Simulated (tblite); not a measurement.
# C3H4F3O: geometry relaxation (part 1 of 3)

C3H4F3O, multiplicity 2, SMILES CO[CH]C(F)(F)F, computed with GFN2-xTB geometry optimisation, gas phase (tblite 0.8.0).

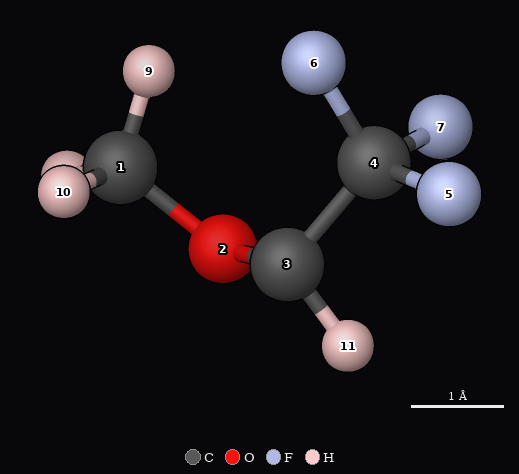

*The structure as given in the input (ball-and-stick view, seen at a tilt; atoms are numbered from 1 in the order of the input).*

## Input
```
{"job": {"kind": "relax", "xc": "GFN2-xTB", "basis": "xTB"}, "charge": 0, "multiplicity": 2}
C      1.684600    -0.297200    -0.091100
O      0.629700     0.047000    -1.005500
C     -0.442900     0.663000    -0.432600
C     -1.399900    -0.240800     0.301000
F     -2.534900     0.387200     0.620200
F     -0.880600    -0.672100     1.473300
F     -1.701900    -1.331800    -0.399000
H      2.545700    -0.589300    -0.682400
H      1.403700    -1.127000     0.587300
H      1.949600     0.576000     0.539000
H     -1.052000     1.096400    -1.269500
```

The first line tells a small driver script what to run in tblite; the rest is the geometry in Å.

Run as:
```bash
OMP_NUM_THREADS=1 python <driver script> task.json out
```

## The program's output
```
step      E/eV     max force
  0    -724.86525    2.661
  1    -725.00120    1.275
  2    -725.05889    0.601
  3    -725.08395    0.459
  4    -725.10434    0.461
  5    -725.12277    0.519
  6    -725.14137    0.469
  7    -725.15915    0.393
  8    -725.17425    0.347
  9    -725.18404    0.252
 10    -725.19009    0.231
 11    -725.19487    0.180
 12    -725.19845    0.150
 13    -725.20030    0.097
 14    -725.20140    0.091
 15    -725.20283    0.092
 16    -725.20481    0.129
 17    -725.20709    0.138
 18    -725.20930    0.152
 19    -725.21165    0.180
 20    -725.21481    0.199
 21    -725.21898    0.216
 22    -725.22297    0.186
 23    -725.22613    0.176
 24    -725.22929    0.167
 25    -725.23297    0.175
 26    -725.23620    0.173
 27    -725.23895    0.148
 28    -725.24105    0.127
 29    -725.24332    0.136
 30    -725.24598    0.164
 31    -725.24989    0.196
 32    -725.25452    0.217
 33    -725.26053    0.218
 34    -725.26455    0.196
 35    -725.26932    0.193
 36    -725.27300    0.200
 37    -725.27662    0.195
 38    -725.27902    0.182
 39    -725.28247    0.133
 40    -725.28585    0.136
 41    -725.28963    0.164
 42    -725.29154    0.185
 43    -725.29394    0.121
 44    -725.29486    0.085
 45    -725.29613    0.073
 46    -725.29663    0.087
 47    -725.29734    0.074
 48    -725.29769    0.060
 49    -725.29803    0.044
 50    -725.29829    0.046
 51    -725.29852    0.042
 52    -725.29871    0.032
 53    -725.29890    0.041
 54    -725.29906    0.034
 55    -725.29917    0.026
 56    -725.29926    0.018
 57    -725.29931    0.018
 58    -725.29935    0.017
 59    -725.29939    0.014
 60    -725.29941    0.018
 61    -725.29943    0.014
 62    -725.29944    0.010
 63    -725.29946    0.009
```

## Trajectory as extended XYZ (Å, eV, eV/Å), 64 frames, from step=0 to step=63
```
11
Properties=species:S:1:pos:R:3:forces:R:3 step=0 energy=-724.86525
C     1.6846   -0.2972   -0.0911   -0.2840  -0.1150   0.4180
O     0.6297    0.0470   -1.0055    0.6130   0.7580   1.1040
C    -0.4429    0.6630   -0.4326   -1.1050  -0.7730  -2.2940
C    -1.3999   -0.2408    0.3010    0.7210   0.6210   1.2030
F    -2.5349    0.3872    0.6202   -0.0830  -0.0500  -0.1880
F    -0.8806   -0.6721    1.4733   -0.0970  -0.2420   0.1020
F    -1.7019   -1.3318   -0.3990   -0.2130  -0.3020  -0.2000
H     2.5457   -0.5893   -0.6824   -0.0430  -0.0270  -0.1460
H     1.4037   -1.1270    0.5873    0.0260   0.2970  -0.3500
H     1.9496    0.5760    0.5390   -0.1590  -0.3410  -0.3550
H    -1.0520    1.0964   -1.2695    0.6240   0.1740   0.7060
11
Properties=species:S:1:pos:R:3:forces:R:3 step=1 energy=-725.00120
C     1.6805   -0.2989   -0.0851    0.0150  -0.0250   0.1930
O     0.6384    0.0579   -0.9897    0.5200   0.5910   0.3850
C    -0.4586    0.6520   -0.4654   -0.5160  -0.8680  -0.7780
C    -1.3896   -0.2319    0.3182    0.2590   0.2190   0.3650
F    -2.5361    0.3865    0.6175    0.0050  -0.0260  -0.0950
F    -0.8820   -0.6756    1.4748    0.0330  -0.1720   0.2120
F    -1.7049   -1.3361   -0.4018   -0.1130  -0.0280   0.1100
H     2.5450   -0.5897   -0.6845   -0.1940   0.0160  -0.0390
H     1.4041   -1.1227    0.5823   -0.0580   0.0400  -0.1210
H     1.9473    0.5712    0.5340   -0.0490  -0.1710  -0.1350
H    -1.0431    1.0989   -1.2594    0.0960   0.4230  -0.0970
11
Properties=species:S:1:pos:R:3:forces:R:3 step=2 energy=-725.05889
C     1.6801   -0.2998   -0.0794    0.1080   0.0090   0.0620
O     0.6524    0.0740   -0.9776    0.3300   0.4250  -0.1450
C    -0.4739    0.6293   -0.4901   -0.0940  -0.5380  -0.0240
C    -1.3814   -0.2250    0.3302   -0.0910  -0.1420  -0.0730
F    -2.5362    0.3858    0.6148    0.0850   0.0150  -0.0090
F    -0.8815   -0.6803    1.4801    0.0810  -0.0670   0.1960
F    -1.7082   -1.3376   -0.3998   -0.1110  -0.0390   0.2580
H     2.5403   -0.5894   -0.6858   -0.1640   0.0040  -0.0180
H     1.4028   -1.1210    0.5785   -0.1160  -0.1290   0.0320
H     1.9458    0.5662    0.5298    0.0890   0.0160   0.1060
H    -1.0391    1.1094   -1.2597   -0.1170   0.4450  -0.3860
11
Properties=species:S:1:pos:R:3:forces:R:3 step=3 energy=-725.08395
C     1.6815   -0.3001   -0.0754    0.0730   0.0330   0.0190
O     0.6649    0.0893   -0.9743    0.1680   0.3120  -0.2910
C    -0.4830    0.6097   -0.5035    0.0060  -0.1050  -0.0070
C    -1.3792   -0.2244    0.3351   -0.1640  -0.3180  -0.1900
F    -2.5346    0.3857    0.6133    0.0980   0.0480   0.0420
F    -0.8799   -0.6837    1.4859    0.0610   0.0160   0.1030
F    -1.7120   -1.3397   -0.3943   -0.1550  -0.1550   0.2910
H     2.5355   -0.5893   -0.6869   -0.0770  -0.0230  -0.0210
H     1.4001   -1.1224    0.5772   -0.1350  -0.1470   0.0530
H     1.9468    0.5642    0.5299    0.1590   0.0750   0.2200
H    -1.0388    1.1221   -1.2661   -0.0330   0.2640  -0.2210
11
Properties=species:S:1:pos:R:3:forces:R:3 step=4 energy=-725.10434
C     1.6836   -0.2998   -0.0711   -0.0170   0.0750  -0.0040
O     0.6791    0.1094   -0.9763   -0.0090   0.2110  -0.2400
C    -0.4921    0.5917   -0.5187    0.1010   0.1880  -0.0460
C    -1.3797   -0.2302    0.3368   -0.1020  -0.3160  -0.2410
F    -2.5314    0.3868    0.6129    0.0910   0.0570   0.0740
F    -0.8775   -0.6862    1.4927    0.0270   0.0930  -0.0360
F    -1.7189   -1.3455   -0.3839   -0.2080  -0.3010   0.2810
H     2.5301   -0.5899   -0.6885    0.0180  -0.0500  -0.0120
H     1.3950   -1.1262    0.5766   -0.1370  -0.0700  -0.0030
H     1.9509    0.5638    0.5344    0.1860   0.0420   0.2560
H    -1.0378    1.1376   -1.2739    0.0510   0.0700  -0.0280
11
Properties=species:S:1:pos:R:3:forces:R:3 step=5 energy=-725.12277
C     1.6848   -0.2979   -0.0669   -0.0780   0.1070  -0.0480
O     0.6925    0.1332   -0.9817   -0.0930   0.0960  -0.0710
C    -0.4990    0.5774   -0.5353    0.0980   0.3080  -0.0510
C    -1.3813   -0.2410    0.3342    0.0040  -0.1660  -0.2290
F    -2.5266    0.3888    0.6138    0.1000   0.0340   0.0600
F    -0.8748   -0.6868    1.4982    0.0070   0.1460  -0.1810
F    -1.7299   -1.3576   -0.3685   -0.2340  -0.3970   0.2390
H     2.5253   -0.5914   -0.6903    0.0630  -0.0540   0.0290
H     1.3874   -1.1306    0.5755   -0.1320   0.0600  -0.0980
H     1.9583    0.5636    0.5435    0.1650  -0.0480   0.2220
H    -1.0355    1.1538   -1.2816    0.1000  -0.0860   0.1270
11
Properties=species:S:1:pos:R:3:forces:R:3 step=6 energy=-725.14137
C     1.6848   -0.2937   -0.0637   -0.0910   0.1080  -0.0790
O     0.7054    0.1601   -0.9882   -0.1330   0.0010   0.1420
C    -0.5046    0.5671   -0.5526    0.0620   0.2470  -0.0210
C    -1.3828   -0.2548    0.3267    0.0860   0.0370  -0.1490
F    -2.5194    0.3914    0.6157    0.1060  -0.0060  -0.0010
F    -0.8717   -0.6847    1.5003    0.0230   0.1660  -0.2980
F    -1.7460   -1.3779   -0.3474   -0.2090  -0.3810   0.1770
H     2.5212   -0.5940   -0.6912    0.0720  -0.0360   0.0820
H     1.3767   -1.1337    0.5721   -0.1220   0.2010  -0.1990
H     1.9693    0.5620    0.5571    0.1070  -0.1570   0.1340
H    -1.0317    1.1696   -1.2879    0.0980  -0.1800   0.2110
11
Properties=species:S:1:pos:R:3:forces:R:3 step=7 energy=-725.15915
C     1.6837   -0.2876   -0.0625   -0.0570   0.0760  -0.0730
O     0.7150    0.1855   -0.9925   -0.0900  -0.0560   0.2780
C    -0.5079    0.5615   -0.5671   -0.0180   0.0680   0.0400
C    -1.3833   -0.2676    0.3159    0.1060   0.1710  -0.0420
F    -2.5102    0.3937    0.6174    0.0770  -0.0320  -0.0880
F    -0.8679   -0.6793    1.4966    0.0870   0.1430  -0.3250
F    -1.7652   -1.4039   -0.3235   -0.1290  -0.2300   0.1120
H     2.5184   -0.5970   -0.6903    0.0560  -0.0060   0.1130
H     1.3639   -1.1330    0.5652   -0.1170   0.2810  -0.2490
H     1.9819    0.5575    0.5729    0.0360  -0.2280   0.0290
H    -1.0271    1.1816   -1.2911    0.0490  -0.1880   0.2060
11
Properties=species:S:1:pos:R:3:forces:R:3 step=8 energy=-725.17425
C     1.6821   -0.2811   -0.0634    0.0060   0.0210  -0.0380
O     0.7205    0.2043   -0.9921   -0.0150  -0.0400   0.2660
C    -0.5098    0.5591   -0.5755   -0.0740  -0.1270   0.0930
C    -1.3828   -0.2758    0.3049    0.0590   0.1730   0.0440
F    -2.5012    0.3951    0.6171    0.0000  -0.0250  -0.1570
F    -0.8627   -0.6717    1.4870    0.1780   0.0850  -0.2340
F    -1.7831   -1.4292   -0.3015   -0.0260  -0.0150   0.0530
H     2.5173   -0.5995   -0.6871    0.0370   0.0230   0.1030
H     1.3510   -1.1272    0.5551   -0.1220   0.2440  -0.2150
H     1.9931    0.5499    0.5868   -0.0160  -0.2170  -0.0400
H    -1.0231    1.1875   -1.2904   -0.0280  -0.1230   0.1250
11
Properties=species:S:1:pos:R:3:forces:R:3 step=9 energy=-725.18404
C     1.6812   -0.2766   -0.0650    0.0500  -0.0220  -0.0100
O     0.7227    0.2143   -0.9876    0.0320   0.0260   0.1400
C    -0.5116    0.5568   -0.5776   -0.0740  -0.2000   0.0780
C    -1.3819   -0.2782    0.2982   -0.0060   0.0870   0.0700
F    -2.4959    0.3956    0.6140   -0.0780   0.0030  -0.1650
F    -0.8557   -0.6651    1.4762    0.2370   0.0300  -0.0790
F    -1.7944   -1.4449   -0.2869    0.0420   0.1250   0.0100
H     2.5178   -0.6006   -0.6832    0.0350   0.0310   0.0610
H     1.3406   -1.1190    0.5449   -0.1340   0.1100  -0.1170
H     1.9999    0.5412    0.5951   -0.0220  -0.1330  -0.0350
H    -1.0214    1.1880   -1.2874   -0.0800  -0.0570   0.0460
11
Properties=species:S:1:pos:R:3:forces:R:3 step=10 energy=-725.19009
C     1.6815   -0.2742   -0.0659    0.0460  -0.0410  -0.0010
O     0.7250    0.2219   -0.9823    0.0250   0.0830   0.0190
C    -0.5144    0.5514   -0.5787   -0.0270  -0.1490   0.0060
C    -1.3814   -0.2785    0.2956   -0.0450  -0.0030   0.0600
F    -2.4941    0.3961    0.6090   -0.1110   0.0170  -0.1260
F    -0.8469   -0.6605    1.4685    0.2280   0.0060   0.0350
F    -1.8010   -1.4527   -0.2773    0.0660   0.1660  -0.0110
H     2.5187   -0.6009   -0.6797    0.0480   0.0220   0.0160
H     1.3314   -1.1123    0.5364   -0.1360  -0.0230  -0.0260
H     2.0039    0.5335    0.5998   -0.0010  -0.0400   0.0100
H    -1.0215    1.1876   -1.2845   -0.0930  -0.0390   0.0170
11
Properties=species:S:1:pos:R:3:forces:R:3 step=11 energy=-725.19487
C     1.6825   -0.2729   -0.0662    0.0080  -0.0420   0.0060
O     0.7286    0.2320   -0.9775    0.0130   0.1050  -0.0640
C    -0.5181    0.5430   -0.5822    0.0150  -0.0440  -0.0600
C    -1.3815   -0.2792    0.2949   -0.0380  -0.0550   0.0340
F    -2.4944    0.3970    0.6027   -0.0940   0.0100  -0.0610
F    -0.8353   -0.6568    1.4634    0.1580   0.0130   0.0860
F    -1.8061   -1.4571   -0.2688    0.0670   0.1400  -0.0180
H     2.5201   -0.6008   -0.6769    0.0580   0.0060  -0.0180
H     1.3206   -1.1076    0.5289   -0.1180  -0.1100   0.0290
H     2.0077    0.5264    0.6045    0.0200   0.0240   0.0540
H    -1.0229    1.1876   -1.2819   -0.0890  -0.0460   0.0120
11
Properties=species:S:1:pos:R:3:forces:R:3 step=12 energy=-725.19845
C     1.6832   -0.2725   -0.0659   -0.0300  -0.0310   0.0120
O     0.7332    0.2446   -0.9745    0.0040   0.0880  -0.0800
C    -0.5219    0.5336   -0.5885    0.0450   0.0440  -0.0820
C    -1.3818   -0.2812    0.2951    0.0070  -0.0460   0.0030
F    -2.4959    0.3978    0.5964   -0.0380  -0.0150   0.0050
F    -0.8228   -0.6535    1.4611    0.0530   0.0390   0.0730
F    -1.8100   -1.4594   -0.2608    0.0570   0.0750  -0.0160
H     2.5219   -0.6008   -0.6750    0.0410  -0.0060  -0.0220
H     1.3090   -1.1060    0.5228   -0.0780  -0.1250   0.0290
H     2.0118    0.5206    0.6100    0.0210   0.0340   0.0680
H    -1.0254    1.1881   -1.2800   -0.0830  -0.0570   0.0100
11
Properties=species:S:1:pos:R:3:forces:R:3 step=13 energy=-725.20030
C     1.6831   -0.2727   -0.0653   -0.0390  -0.0150   0.0130
O     0.7366    0.2542   -0.9739    0.0200   0.0490  -0.0490
C    -0.5237    0.5281   -0.5942    0.0340   0.0710  -0.0490
C    -1.3816   -0.2830    0.2955    0.0510   0.0030  -0.0160
F    -2.4971    0.3979    0.5928    0.0190  -0.0360   0.0390
F    -0.8146   -0.6508    1.4612   -0.0210   0.0590   0.0340
F    -1.8116   -1.4597   -0.2560    0.0490   0.0130  -0.0130
H     2.5233   -0.6009   -0.6743    0.0040  -0.0060  -0.0020
H     1.3006   -1.1072    0.5195   -0.0390  -0.0850  -0.0040
H     2.0146    0.5175    0.6145    0.0040   0.0000   0.0510
H    -1.0284    1.1880   -1.2789   -0.0820  -0.0520  -0.0050
11
Properties=species:S:1:pos:R:3:forces:R:3 step=14 energy=-725.20140
C     1.6824   -0.2732   -0.0647   -0.0300  -0.0060   0.0120
O     0.7389    0.2602   -0.9745    0.0250   0.0210  -0.0120
C    -0.5242    0.5263   -0.5980    0.0230   0.0610  -0.0110
C    -1.3804   -0.2838    0.2954    0.0660   0.0380  -0.0160
F    -2.4974    0.3973    0.5916    0.0530  -0.0410   0.0450
F    -0.8106   -0.6483    1.4619   -0.0500   0.0660   0.0050
F    -1.8113   -1.4595   -0.2538    0.0500  -0.0220  -0.0120
H     2.5241   -0.6010   -0.6739   -0.0270  -0.0030   0.0200
H     1.2954   -1.1094    0.5176   -0.0140  -0.0390  -0.0380
H     2.0161    0.5158    0.6177   -0.0170  -0.0370   0.0300
H    -1.0317    1.1869   -1.2786   -0.0790  -0.0380  -0.0250
11
Properties=species:S:1:pos:R:3:forces:R:3 step=15 energy=-725.20283
C     1.6809   -0.2741   -0.0639   -0.0140   0.0040   0.0070
O     0.7416    0.2667   -0.9755    0.0330  -0.0060   0.0280
C    -0.5236    0.5263   -0.6017   -0.0040   0.0420   0.0380
C    -1.3778   -0.2836    0.2951    0.0640   0.0640  -0.0080
F    -2.4969    0.3955    0.5911    0.0760  -0.0320   0.0410
F    -0.8070   -0.6439    1.4629   -0.0600   0.0600  -0.0150
F    -1.8091   -1.4588   -0.2522    0.0580  -0.0530  -0.0100
H     2.5246   -0.6011   -0.6729   -0.0590  -0.0010   0.0410
H     1.2893   -1.1130    0.5148    0.0110   0.0170  -0.0730
H     2.0170    0.5132    0.6219   -0.0430  -0.0770   0.0070
H    -1.0377    1.1842   -1.2787   -0.0640  -0.0160  -0.0550
11
Properties=species:S:1:pos:R:3:forces:R:3 step=16 energy=-725.20481
C     1.6785   -0.2754   -0.0630    0.0020   0.0110  -0.0040
O     0.7451    0.2745   -0.9768    0.0150  -0.0210   0.0680
C    -0.5223    0.5284   -0.6052   -0.0250   0.0200   0.0720
C    -1.3731   -0.2820    0.2944    0.0390   0.0640   0.0120
F    -2.4951    0.3924    0.5914    0.0780  -0.0050   0.0240
F    -0.8032   -0.6363    1.4642   -0.0440   0.0380  -0.0200
F    -1.8040   -1.4581   -0.2512    0.0780  -0.0710  -0.0050
H     2.5244   -0.6013   -0.6707   -0.0790  -0.0020   0.0520
H     1.2813   -1.1180    0.5097    0.0320   0.0670  -0.1010
H     2.0172    0.5082    0.6277   -0.0690  -0.1090  -0.0080
H    -1.0477    1.1790   -1.2797   -0.0270   0.0070  -0.0900
11
Properties=species:S:1:pos:R:3:forces:R:3 step=17 energy=-725.20709
C     1.6754   -0.2770   -0.0622    0.0040   0.0160  -0.0180
O     0.7482    0.2818   -0.9775   -0.0030  -0.0150   0.0740
C    -0.5202    0.5333   -0.6069   -0.0630   0.0110   0.0840
C    -1.3668   -0.2788    0.2940    0.0020   0.0370   0.0320
F    -2.4919    0.3886    0.5924    0.0500   0.0340  -0.0010
F    -0.7998   -0.6265    1.4654   -0.0040   0.0000   0.0020
F    -1.7950   -1.4574   -0.2513    0.1000  -0.0690   0.0070
H     2.5234   -0.6016   -0.6673   -0.0740  -0.0080   0.0380
H     1.2728   -1.1232    0.5021    0.0360   0.0830  -0.1020
H     2.0155    0.5007    0.6343   -0.0840  -0.1090  -0.0010
H    -1.0604    1.1714   -1.2822    0.0340   0.0190  -0.1130
11
Properties=species:S:1:pos:R:3:forces:R:3 step=18 energy=-725.20930
C     1.6721   -0.2783   -0.0619   -0.0070   0.0160  -0.0310
O     0.7508    0.2886   -0.9770   -0.0570   0.0160   0.0590
C    -0.5191    0.5392   -0.6072   -0.0510   0.0100   0.0510
C    -1.3606   -0.2753    0.2939   -0.0340  -0.0060   0.0500
F    -2.4881    0.3856    0.5934    0.0010   0.0600  -0.0220
F    -0.7962   -0.6167    1.4666    0.0380  -0.0350   0.0310
F    -1.7844   -1.4581   -0.2512    0.1160  -0.0400   0.0250
H     2.5213   -0.6021   -0.6634   -0.0420  -0.0150   0.0020
H     1.2650   -1.1269    0.4929    0.0210   0.0530  -0.0740
H     2.0125    0.4915    0.6411   -0.0800  -0.0750   0.0240
H    -1.0720    1.1638   -1.2864    0.0970   0.0170  -0.1160
11
Properties=species:S:1:pos:R:3:forces:R:3 step=19 energy=-725.21165
C     1.6684   -0.2792   -0.0623   -0.0290   0.0140  -0.0380
O     0.7518    0.2959   -0.9753   -0.0690   0.0460   0.0140
C    -0.5188    0.5456   -0.6065   -0.0580   0.0200   0.0170
C    -1.3551   -0.2718    0.2948   -0.0460  -0.0370   0.0500
F    -2.4844    0.3837    0.5938   -0.0510   0.0630  -0.0320
F    -0.7917   -0.6074    1.4682    0.0640  -0.0590   0.0590
F    -1.7713   -1.4595   -0.2505    0.1150  -0.0050   0.0470
H     2.5186   -0.6030   -0.6594   -0.0030  -0.0160  -0.0470
H     1.2572   -1.1296    0.4820   -0.0090  -0.0100  -0.0280
H     2.0079    0.4806    0.6487   -0.0630  -0.0220   0.0580
H    -1.0816    1.1561   -1.2927    0.1500   0.0050  -0.0990
11
Properties=species:S:1:pos:R:3:forces:R:3 step=20 energy=-725.21481
C     1.6630   -0.2796   -0.0634   -0.0500   0.0060  -0.0350
O     0.7538    0.3102   -0.9723   -0.1130   0.0740  -0.0130
C    -0.5211    0.5522   -0.6075    0.0080   0.0240  -0.0400
C    -1.3482   -0.2686    0.2966   -0.0470  -0.0540   0.0470
F    -2.4797    0.3826    0.5932   -0.0970   0.0300  -0.0300
F    -0.7830   -0.5956    1.4711    0.0650  -0.0610   0.0620
F    -1.7535   -1.4639   -0.2458    0.1010   0.0430   0.0750
H     2.5146   -0.6046   -0.6549    0.0340  -0.0020  -0.0990
H     1.2446   -1.1331    0.4656   -0.0440  -0.0810   0.0170
H     2.0018    0.4646    0.6615   -0.0440   0.0340   0.0810
H    -1.0911    1.1474   -1.3033    0.1880  -0.0130  -0.0650
```

Time and hardware: the GFN2-xTB geometry optimisation behind this (11 atoms in its input) took 0.27 s of wall time on one thread of Arm Neoverse V1. The host was shared with other jobs.
